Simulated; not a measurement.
# Run report: Ga4AsP3 (charge +10), single-point calculation

- system: Ga4AsP3 (P-4m2, 8 atoms in the cell, total charge +10)
- method: DFT, PBE, plane waves, PAW, no spin polarisation

The structure was made by a generator, so it may or may not be a known phase. Some settings of this run were made unusual or wrong on purpose. Figures and captions count atoms from 1; the log counts them from 0 in places.

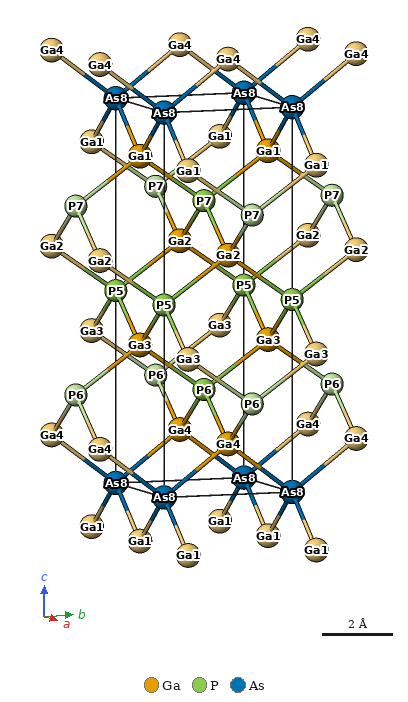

The structure (ball-and-stick view of the cell of the calculation, seen slightly off an axis; neighbours outside the cell are drawn fainter; atoms are numbered from 1 in the order of the input). An atom can appear more than once, as a periodic image. Near neighbours in the periodic cell (some may lie outside the picture): Ga has 2 As at 2.46 Å and 2 P at 2.39 Å; Ga has 4 P at 2.39 to 2.40 Å; P has 4 Ga at 2.39 to 2.40 Å; As has 4 Ga at 2.46 Å.

The input:
```yaml
crystal:
  lattice:
    - [3.9346742, 0.0, 0.0]
    - [0.0, 3.9346742, 0.0]
    - [0.0, 0.0, 11.1296025]
  atoms:
    - { symbol: Ga, position: [0.5, 0.0, 0.867964] }
    - { symbol: Ga, position: [0.0, 0.5, 0.622567] }
    - { symbol: Ga, position: [0.5, 0.0, 0.377433] }
    - { symbol: Ga, position: [0.0, 0.5, 0.132036] }
    - { symbol: P, position: [0.0, 0.0, 0.5] }
    - { symbol: P, position: [0.5, 0.5, 0.254658] }
    - { symbol: P, position: [0.5, 0.5, 0.745342] }
    - { symbol: As, position: [0.0, 0.0, 0.0] }
basis:
  ecutwfc: 420
kpoints:
  mp_grid: { grid: [8, 8, 4] }
hamiltonian:
  xc: pbe
scf:
  occupations: { method: gaussian, width: 0.02 }
  max_iter: 75
output:
  forces: true
  eigenvalues: true
  stress: true
total_charge: 10
```

Launched with:
```bash
dft run input.yaml --threads 4 --pin off --max-ram 8192MiB --backend cpu --events-out ev --progress --plain --runs-dir out
```

Output:
```
Engine: dft, aarch64-unknown-linux-gnu
Pseudopotentials: kind: paw
Pseudopotential: Ga, paw, valence charge 13, recommended cutoff 420 eV (normal), Ga.paw
Pseudopotential: P, paw, valence charge 5, recommended cutoff 420 eV (normal), P.paw
Pseudopotential: As, paw, valence charge 15, recommended cutoff 420 eV (normal), As.paw
Functional definition: PBE
  parameter kappa = 0.804
  parameter beta = 0.06672455060314922
  exchange = pbe_x(kappa = kappa, mu = beta*pi^2/3)
  correlation = pbe_c(beta = beta)
Crystal: 8 atoms, lattice volume = 172.305 Å³
Basis set: ecut = 420 eV, 3413 PW (Γ), exchange–correlation on 54×54×150 points (8 copies of the dense FFT grid, shifted against one another)
Bands: 44, of which v1, the nominal top of the filled ones, is band 36 counted from 1 (35 counted from 0)
Symmetry: 8 space group operations
Space group: P-4m2 (ITA 115), of the structure as read, at distance tolerance 5.6e-5 Å
k-points: 45 of 256 (time reversal used)
Non-local potential: Ga, projectors of the file, l = 0: 2, l = 1: 2, l = 2: 3, l = 3: 1
Non-local potential: P, projectors of the file, l = 0: 2, l = 1: 2, l = 2: 2
Non-local potential: As, projectors of the file, l = 0: 2, l = 1: 2, l = 2: 3, l = 3: 1
PAW form: soft (Blöchl's): semilocal exchange-correlation on the pseudo side does not see the compensation charge
PAW one-centre angular grid: Ga, 590 points (default); XC on 64 Gauss nodes
PAW one-centre angular grid: P, 110 points (default); XC on 64 Gauss nodes
PAW one-centre angular grid: As, 590 points (default); XC on 64 Gauss nodes
Initial density: superposition of atomic densities (neutral atoms scaled as one to the charged cell's electrons: chi_scale 0, normalization atom), corrected by the library's trained network
Initial wavefunctions: pseudopotential atomic-orbital guess
Functional: x = pbe(κ = 0.804, μ = 0.2195149727645171), c = pbe(β = 0.06672455060314922)
SCF iter   1: F=—  HF=-22440.779549 eV  |F-HF|=—  |Δ(HF+E_count)|=         —  Δρ=3.88e-1  dr2=6.95e2  ethr=1.77e-3  ⟨swp⟩=8.3  Hψ=10702  notcnv=0  defer=3
preconditioner: auto → LDOS  [metal: Δε(μ)=0.005 eV  Ē_g=7.238 eV  σ=0.020 eV  W_gap=0.14  n_scr=48 (ndim 8)  ℏωp=12.7 eV  f_vac=0.031  D(μ)=8.82/eV (n_scr^D=74)  β→1.0]
SCF iter   2: F=—  HF=-22347.142678 eV  |F-HF|=—  |Δ(HF+E_count)|=    9.36e1  Δρ=2.54e-1  dr2=1.58e2  ethr=1.77e-3  ⟨swp⟩=6.6  Hψ=9053  notcnv=0  defer=99
SCF iter   3: F=—  HF=-22337.106253 eV  |F-HF|=—  |Δ(HF+E_count)|=    1.00e1  Δρ=1.35e-1  dr2=8.38e1  ethr=1.77e-3  ⟨swp⟩=6.6  Hψ=7894  notcnv=0  defer=115
SCF iter   4: F=—  HF=-22312.273676 eV  |F-HF|=—  |Δ(HF+E_count)|=    2.48e1  Δρ=5.45e-2  dr2=1.51e1  ethr=1.77e-3  ⟨swp⟩=6.8  Hψ=7450  notcnv=0  defer=122
SCF iter   5: F=—  HF=-22311.734911 eV  |F-HF|=—  |Δ(HF+E_count)|=   5.39e-1  Δρ=2.74e-2  dr2=3.96e0  ethr=1.77e-3  ⟨swp⟩=4.9  Hψ=4733  notcnv=0  defer=114
SCF iter   6: F=—  HF=-22311.652375 eV  |F-HF|=—  |Δ(HF+E_count)|=   8.25e-2  Δρ=2.20e-2  dr2=3.47e0  ethr=1.77e-3  ⟨swp⟩=5.6  Hψ=5082  notcnv=0  defer=115
SCF iter   7: F=—  HF=-22311.508095 eV  |F-HF|=—  |Δ(HF+E_count)|=   1.44e-1  Δρ=1.37e-2  dr2=1.91e0  ethr=1.77e-3  ⟨swp⟩=2.4  Hψ=2179  notcnv=0  defer=110
SCF iter   8: F=—  HF=-22311.435008 eV  |F-HF|=—  |Δ(HF+E_count)|=   7.31e-2  Δρ=4.58e-3  dr2=7.14e-2  ethr=1.77e-3  ⟨swp⟩=3.0  Hψ=2213  notcnv=0  defer=110
SCF iter   9: F=—  HF=-22311.424291 eV  |F-HF|=—  |Δ(HF+E_count)|=   1.07e-2  Δρ=1.12e-3  dr2=8.05e-3  ethr=9.92e-5  ⟨swp⟩=4.4  Hψ=4111  notcnv=0  defer=112
SCF iter  10: F=—  HF=-22311.424222 eV  |F-HF|=—  |Δ(HF+E_count)|=   6.93e-5  Δρ=5.37e-4  dr2=1.64e-3  ethr=1.12e-5  ⟨swp⟩=3.1  Hψ=3909  notcnv=0  defer=110
SCF iter  11: F=—  HF=-22311.424062 eV  |F-HF|=—  |Δ(HF+E_count)|=   1.59e-4  Δρ=1.90e-4  dr2=2.81e-4  ethr=2.27e-6  ⟨swp⟩=2.3  Hψ=2371  notcnv=0  defer=107
SCF iter  12: F=—  HF=-22311.424065 eV  |F-HF|=—  |Δ(HF+E_count)|=   2.44e-6  Δρ=5.00e-5  dr2=1.63e-5  ethr=3.90e-7  ⟨swp⟩=1.8  Hψ=1940  notcnv=0  defer=107
SCF iter  13: F=—  HF=-22311.424092 eV  |F-HF|=—  |Δ(HF+E_count)|=   2.73e-5  Δρ=2.10e-5  dr2=5.91e-7  ethr=2.27e-8  ⟨swp⟩=2.1  Hψ=2995  notcnv=0  defer=108
SCF iter  14: F=-22311.424092 eV  HF=-22311.424092 eV  |F-HF|=1.55e-8  |Δ(HF+E_count)|=   8.73e-8  Δρ=5.70e-6  dr2=6.24e-8  ethr=1.39e-10  ⟨swp⟩=16.1  Hψ=14051  notcnv=0
SCF 1 converged in 14 iterations: F = -22311.424092 eV  dr2 = 6.24e-8
  greatest PAW one-centre occupation: 0.999 electrons in one spin orbital (limit 2), on the As atom at site 7 (counted from 0), in its partial waves of l = 2
```

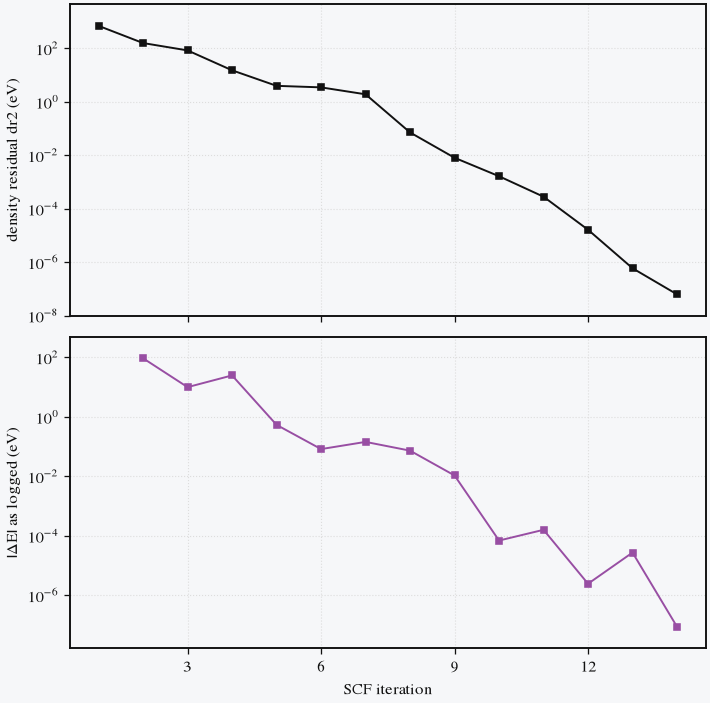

Convergence of the self-consistent field: density residual dr2 and size of the energy change against the SCF iteration. The residual falls at every step.

```
SCF converged after 14 iterations
Free energy (F): -22311.424092 eV
Harris-Foulkes:  -22311.424092 eV  (|F-HF|=1.55e-8)
Internal energy: -22311.423027 eV  (E = F + TS)
E sigma→0 (E₀):  -22311.423559 eV
Entropy (-TS):   -0.001065 eV (-0.133 meV/atom)
Fermi energy:    4.402185 eV
--- Per-component energies (eV) ---
  E_band       = -614.677551
  E_kinetic    = 648.090356
  E_local      = -11157.395920  (includes V_loc(G=0)·N_el)
  E_nonlocal   = 1110.777402
  E_hartree    = 5294.182832
  E_xc         = -435.850701
  E_vxc        = -357.830543  (∫ρ·V_xc dr)
  E_paw        = -11501.110053  (= ΣΔE_a)
  E_vpaw       = -1446.665022  (= ΣTr[D̂ρ^β])
  E_aug_tail   = -0.000413  (compensation charges beyond the density's cutoff)
  E_ewald      = -6270.116530
  E_smearing   = -0.001065  (= −TS)
  E_closure    = -0.000000  (closes the sum)
  E_deformation_potential = 132.008824  (in the stress; not in F)
  Σ components = -22311.424092   (vs F -22311.424092, Δ=0.00e0)
--- Forces (eV/Å), atoms counted from 1 ---
  atom   1  Ga     0.00000000    -0.00000000    -0.89568111
  atom   2  Ga     0.00000000    -0.00000000     0.00305876
  atom   3  Ga     0.00000000    -0.00000000    -0.00305876
  atom   4  Ga     0.00000000    -0.00000000     0.89568111
  atom   5  P     -0.00000000     0.00000000     0.00000000
  atom   6  P     -0.00000000     0.00000000     0.04628163
  atom   7  P     -0.00000000     0.00000000    -0.04628163
  atom   8  As    -0.00000000     0.00000000     0.00000000
  max |Σ_I F_I| component: 6.59e-16 eV/Å
--- Stress (GPa, compression-positive) ---
       21.577548       0.000000      -0.000000
        0.000000      21.577548       0.000000
       -0.000000       0.000000      21.507575
  P = ⅓ Tr σ = 21.5542 GPa (215.542 kbar)
--- Band table (eV; the first three rows and the last of 45) ---
  k-point 0: bands = ["-30.7159", "-30.7091", "-30.7091", "-30.7037", "-30.6951", "-7.9638", "-7.8948", "-7.8381", "-7.8381", "-7.8075", "-7.8075", "-7.7753", "-7.7571", "-7.7505", "-7.7384", "-7.7342", "-7.6985", "-7.6502", "-7.6502", "-7.6229", "-7.6229", "-7.5722", "-7.5594", "-7.5525", "-7.5434", "-5.8323", "-5.0239", "-4.7560", "-3.5266", "0.4467", "2.8281", "2.8827", "4.1860", "4.1860", "4.9195", "4.9195", "5.1375", "5.1375", "6.2182", "6.2589", "6.2589", "7.9638", "9.3587", "9.5900"]
  k-point 1: bands = ["-30.7159", "-30.7091", "-30.7091", "-30.7037", "-30.6951", "-7.9635", "-7.8959", "-7.8381", "-7.8381", "-7.8076", "-7.8076", "-7.7727", "-7.7567", "-7.7506", "-7.7384", "-7.7342", "-7.7010", "-7.6501", "-7.6501", "-7.6230", "-7.6230", "-7.5722", "-7.5593", "-7.5525", "-7.5434", "-5.7895", "-5.2460", "-4.4709", "-3.6579", "0.6561", "1.9726", "3.8052", "4.2345", "4.2345", "4.6835", "4.6835", "5.4224", "5.4224", "5.7065", "6.1473", "6.1474", "8.4392", "9.3448", "9.5137"]
  k-point 2: bands = ["-30.7159", "-30.7091", "-30.7091", "-30.7037", "-30.6951", "-7.9632", "-7.8969", "-7.8381", "-7.8381", "-7.8076", "-7.8076", "-7.7701", "-7.7561", "-7.7508", "-7.7384", "-7.7342", "-7.7037", "-7.6500", "-7.6500", "-7.6231", "-7.6231", "-7.5722", "-7.5593", "-7.5525", "-7.5434", "-5.7259", "-5.4012", "-4.1824", "-3.8793", "1.1722", "1.2460", "4.3240", "4.3240", "4.5029", "4.5029", "4.7353", "4.8283", "5.6997", "5.6997", "5.9472", "5.9472", "9.0548", "9.3410", "9.3490"]
  k-point 44: bands = ["-30.7139", "-30.7095", "-30.7095", "-30.7042", "-30.6944", "-8.0132", "-7.9157", "-7.9088", "-7.8245", "-7.7981", "-7.7981", "-7.7960", "-7.7593", "-7.7593", "-7.7335", "-7.7335", "-7.6750", "-7.6635", "-7.6188", "-7.6165", "-7.6165", "-7.5713", "-7.5713", "-7.5439", "-7.5439", "-4.0617", "-3.3913", "-3.3865", "-3.3841", "0.5074", "0.5074", "0.5242", "0.5242", "3.9029", "3.9029", "3.9233", "3.9233", "3.9630", "3.9957", "4.0112", "4.0904", "10.1700", "10.1700", "10.2375"]
```

Outcome:

| quantity | value |
| --- | --- |
| outcome | converged |
| space group (tolerance 0.01 Å) | P-4m2 (115) |
| electrons treated | 72 |
| free energy | −22311.4241 eV |
| Fermi energy | 4.402 eV |
| gap on the k-point mesh | none (metallic) |
| pressure | 21.55 GPa |
| largest force (length of the vector) | 0.896 eV/Å |
| hardware | 4 threads of Arm Neoverse V2, 24 GiB of memory available, shared host |
| wall time | 18 s (CPU time 71 s) |
| peak memory | 0.61 GiB |

What went wrong:

This input holds a deliberate fault: a charge that the system can't hold (`total_charge`). The cell cannot bind or give up so many electrons; the background charge dominates. The program still converged, but the numbers can't be taken as results for the intended system. The cell is charged and computed with a neutralising background, so its energy and pressure depend on the cell and aren't those of a real crystal.
